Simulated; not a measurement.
**CF3 (trifluoromethyl radical) at UBHLYP/STO-3G**

Aim: the electronic atomisation energy of CF3 (trifluoromethyl radical) at UBHLYP/STO-3G, from 3 runs. 

The calculation is run with an electronic-structure code.

31 further runs of the same task are left out: 6 that didn't finish, 25 set aside as unsound or not needed.

## Step 1: The structure to begin with

The species is CF3 (4 atoms), meant as a doublet with charge 0. As SMILES, `F[C](F)F`. Geometry: relaxed at PBE0-D4/def2-TZVP.

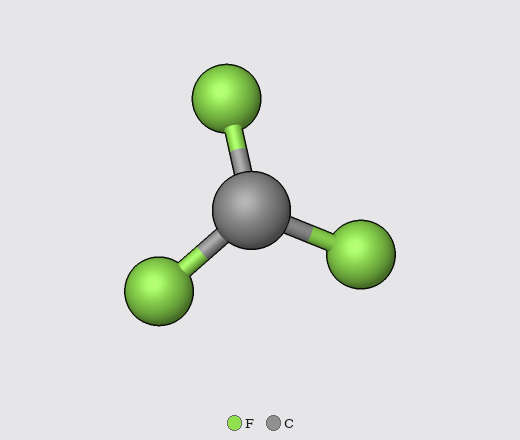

Viewed from a chosen angle; fluorine green, carbon grey.

## Step 2: A single-point energy at UBHLYP/STO-3G

Input file input.yaml:

```yaml
crystal:
  periodic: [false, false, false]
  atoms:
    - symbol: F
      position_ang: [-1.227500, 0.024900, 0.265400]
    - symbol: C
      position_ang: [-0.039500, -0.059500, -0.286700]
    - symbol: F
      position_ang: [0.658900, -1.044900, 0.227300]
    - symbol: F
      position_ang: [0.608100, 1.079500, -0.205900]
basis:
  gaussian:
    orbitals: STO-3G
total_charge: 0
accuracy: high
hamiltonian:
  xc: {name: BHLYP}
magnetization:
  spin_polarized: true
  initial_magnetization: 1
```

Command:

```
dft run input.yaml --threads 1 --pin off --max-ram 2610MiB --events-out events.jsonl --progress --plain --runs-dir runs
```

Output:

```text
Warning: RAYON_NUM_THREADS=1 ignored (pool sized by the plan → 1); use --threads N
Functional definition: BHLYP
  name "BHLYP"
  parameter a = 0.5
  exchange = (1 - a)*b88_x + a*exact_x
  correlation = lyp_c
366 factors; integrals over basis functions are off by at most 4.2e-8 eV
mean field evaluation 1: about -9050.0461 eV, gradient 1.7e1 eV
mean field evaluation 2: about -9051.3563 eV, gradient 1.1e1 eV
mean field evaluation 4: about -9052.0160 eV, gradient 2.2e-1 eV
mean field evaluation 8: about -9052.1103 eV, gradient 1.4e-3 eV
mean field evaluation 16: about -9052.1103 eV, gradient 1.5e-7 eV
mean field -9052.11025438 eV, -332.6589161076 hartree, gradient 3.2e-8 eV, S^2 0.752254; 0 other end points of the search recorded, 0 dependent functions left out
reference -9052.11026462 eV, -332.6589164840 hartree; 17, 16 occupied and 3, 4 virtual orbitals, 366 factors
Total energy: -9052.11026462 eV, -332.6589164840 hartree
```

It took 1.7 s on 1 thread of Arm Neoverse V2, shared host; peak memory 0.12 GiB.

## Step 3: The C atom, same level

Input file input.yaml:

```yaml
crystal:
  periodic: [false, false, false]
  atoms:
    - {symbol: C, position_ang: [0.000000, 0.000000, 0.000000]}
basis:
  gaussian: {orbitals: STO-3G}
magnetization: {spin_polarized: true, initial_magnetization: 2}
hamiltonian: {xc: {name: BHLYP}}
accuracy: high
```

Run the same way, it converges to -37.34735 Eh (log not shown).

## Step 4: The F atom

Input file run.yaml:

```yaml
crystal:
  periodic: [false, false, false]
  atoms:
    - {symbol: F, position_ang: [0.000000, 0.000000, 0.000000]}
basis:
  gaussian:
    orbitals: STO-3G
magnetization:
  spin_polarized: true
  initial_magnetization: 1
hamiltonian:
  xc: {name: BHLYP}
accuracy: high
```

Run the same way, it converges to -98.27228 Eh (log not shown).

## Step 5: What came out

Level: UBHLYP/STO-3G.

```
                     quantity          value
       molecule: total energy  -332.65892 Eh
               molecule: ⟨S²⟩          0.752
         C atom: total energy   -37.34735 Eh
                 C atom: ⟨S²⟩          2.000
         F atom: total energy   -98.27228 Eh
                 F atom: ⟨S²⟩          0.750
electronic atomisation energy      13.462 eV
```

What this shows: Taking the molecule apart into free atoms costs 13.46 eV (310 kcal/mol), before zero-point energy and without spin-orbit coupling. In a minimal basis such a difference can be off by several eV, whatever the method.
